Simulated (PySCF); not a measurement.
## Run report: C₅H₉ClO, NMR shielding calculation

C₅H₉ClO, computed with GIAO wB97X/pcSseg-1 NMR shielding, non-relativistic, gas phase (PySCF 2.14.0).

The run did not end well. The geometry comes from this level: GFN2-xTB.

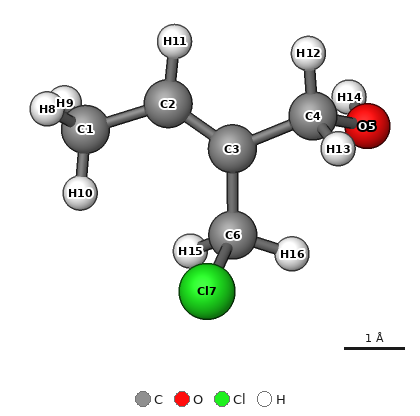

**Figure 1.** The structure as given in the input (ball-and-stick view, seen at a tilt; atoms are numbered from 1 in the order of the input). Bond lengths as drawn: C–C 1.33 to 1.51 Å, C–Cl 1.80 Å, C–H 1.08 to 1.10 Å, C–O 1.41 Å and H–O 0.96 Å.

Input file:
```
{"job": {"kind": "nmr", "xc": "wB97X", "basis": "pcSseg-1", "pop": false, "scf": {"diis": false, "max_cycle": 61}}, "charge": 0, "multiplicity": 1}
C     -2.005997     0.941628    -0.307566
C     -0.563772     0.979153     0.066958
C      0.268291    -0.054669     0.144548
C      1.705233     0.109691     0.580836
O      2.617965    -0.329692    -0.404115
C     -0.105488    -1.466123    -0.176094
Cl    -0.892138    -2.236733     1.248375
H     -2.588926     1.469704     0.445153
H     -2.157644     1.454840    -1.257590
H     -2.384758    -0.071758    -0.386577
H     -0.185461     1.965248     0.308049
H      1.903280     1.153869     0.856564
H      1.898987    -0.524586     1.451315
H      2.509197     0.214530    -1.191617
H     -0.813692    -1.543171    -0.999046
H      0.787326    -2.052988    -0.390604
```

The first line tells a small driver script what to run in PySCF; the rest is the geometry in Å.

Hardware: 1 CPU thread, shared host.

Command:
```bash
OMP_NUM_THREADS=1 python <driver script> task.json out
```

What the program printed:
```
final grid: 127344 points
cycle   1  E = -731.1336407586  dE =  1.070e+00  |g| = 6.628e-01  |ddm| = 3.451e+00
cycle   2  E = -731.1528007376  dE = -1.916e-02  |g| = 6.631e-01  |ddm| = 9.815e-01
cycle   3  E = -731.1466209896  dE =  6.180e-03  |g| = 7.173e-01  |ddm| = 8.346e-01
cycle   4  E = -731.1286988008  dE =  1.792e-02  |g| = 7.650e-01  |ddm| = 8.767e-01
cycle   5  E = -731.1137694685  dE =  1.493e-02  |g| = 8.550e-01  |ddm| = 9.344e-01
cycle   6  E = -731.0827212696  dE =  3.105e-02  |g| = 9.191e-01  |ddm| = 1.052e+00
cycle   7  E = -731.0595239983  dE =  2.320e-02  |g| = 1.040e+00  |ddm| = 1.132e+00
cycle   8  E = -731.0078757034  dE =  5.165e-02  |g| = 1.121e+00  |ddm| = 1.303e+00
cycle   9  E = -730.9734768472  dE =  3.440e-02  |g| = 1.280e+00  |ddm| = 1.404e+00
cycle  10  E = -730.8842511077  dE =  8.923e-02  |g| = 1.383e+00  |ddm| = 1.655e+00
[... 41 cycles left out ...]
cycle  52  E = -417.1191269710  dE = -2.198e+02  |g| = 3.067e+01  |ddm| = 4.656e+01
cycle  53  E = -197.3277843130  dE =  2.198e+02  |g| = 3.091e+01  |ddm| = 4.656e+01
cycle  54  E = -417.1191269710  dE = -2.198e+02  |g| = 3.067e+01  |ddm| = 4.656e+01
cycle  55  E = -197.3277843130  dE =  2.198e+02  |g| = 3.091e+01  |ddm| = 4.656e+01
cycle  56  E = -417.1191269711  dE = -2.198e+02  |g| = 3.067e+01  |ddm| = 4.656e+01
cycle  57  E = -197.3277843130  dE =  2.198e+02  |g| = 3.091e+01  |ddm| = 4.656e+01
cycle  58  E = -417.1191269710  dE = -2.198e+02  |g| = 3.067e+01  |ddm| = 4.656e+01
cycle  59  E = -197.3277843130  dE =  2.198e+02  |g| = 3.091e+01  |ddm| = 4.656e+01
cycle  60  E = -417.1191269710  dE = -2.198e+02  |g| = 3.067e+01  |ddm| = 4.656e+01
cycle  61  E = -197.3277843130  dE =  2.198e+02  |g| = 3.091e+01  |ddm| = 4.656e+01
SCF not converged, last energy = -197.3277843130
```

What the run reported:

```json
{"quantity": "outcome", "value": "not converged"}
{"quantity": "total energy", "value": "−197.327784 hartree"}
{"quantity": "HOMO", "value": "−100.67 eV"}
{"quantity": "LUMO", "value": "−93.75 eV"}
{"quantity": "dipole moment", "value": "544.11 D"}
{"quantity": "wall time", "value": "73 s"}
{"quantity": "peak memory", "value": "0.8 GiB"}
```

Diagnosis:

Some settings of this run were drawn to be unusual or wrong. The run did not converge. At least one of its steps failed, so the values that rest on that step are not results.

Hardware: one thread of Intel Xeon Platinum 8488C. The machine was shared with other jobs.
